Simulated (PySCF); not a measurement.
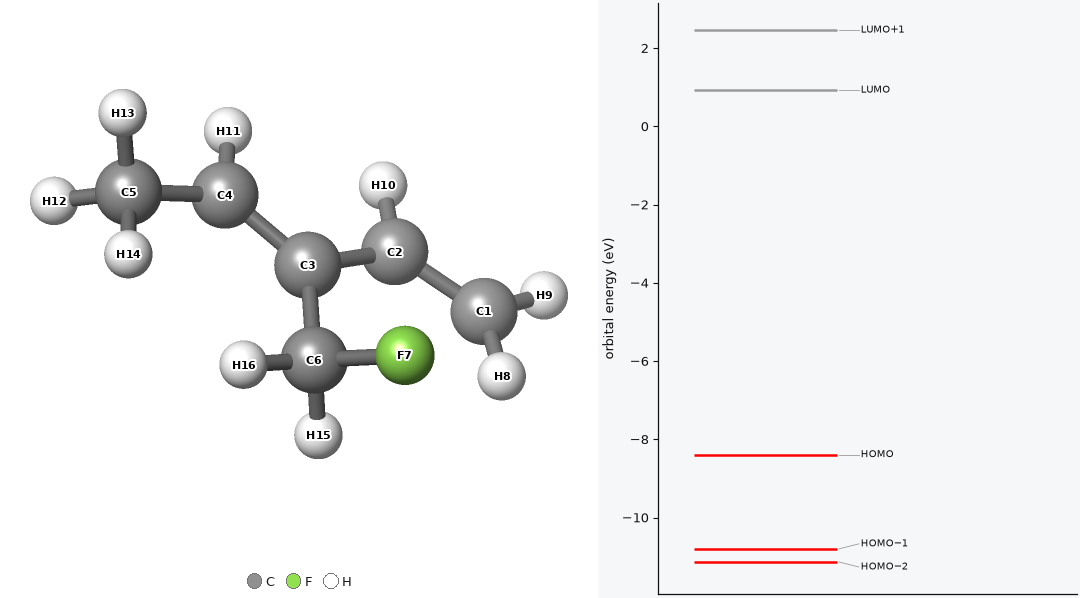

C₆H₉F, SMILES C=C/C(=C/C)CF. Kohn-Sham orbital energies near the frontier, ωB97X-D/def2-SVPD (IEF-PCM chloroform) in PySCF 2.14.0, at a PBE0-D3(BJ)/def2-SVP geometry (no frequency check); empty levels in grey, levels within 0.03 eV side by side.

Where do the frontier orbitals lie?

HOMO at −8.39 eV, LUMO at 0.93 eV, 9.32 eV apart.

List the levels with the atoms that carry most of them (a dash for levels above zero or within 0.03 eV of another, where shares mean little).

```csv
orbital,energy (eV),Löwdin shares
LUMO+1,2.46,–
LUMO,0.93,–
HOMO,−8.39,"C1 24 %, C4 21 %, C3 19 %"
HOMO−1,−10.80,"C2 22 %, C3 17 %, C1 13 %"
HOMO−2,−11.14,"C3 16 %, C6 15 %, C2 13 %"
```

Caveats: one conformer of a flexible molecule; empty levels above zero depend strongly on the basis.

Cost: the TDDFT wB97X-D/def2-SVPD run behind this (16 atoms in its input) needed 30 s on one thread of Arm Neoverse V2, with a peak memory of 1 GiB. The host was shared, so the time is rough.
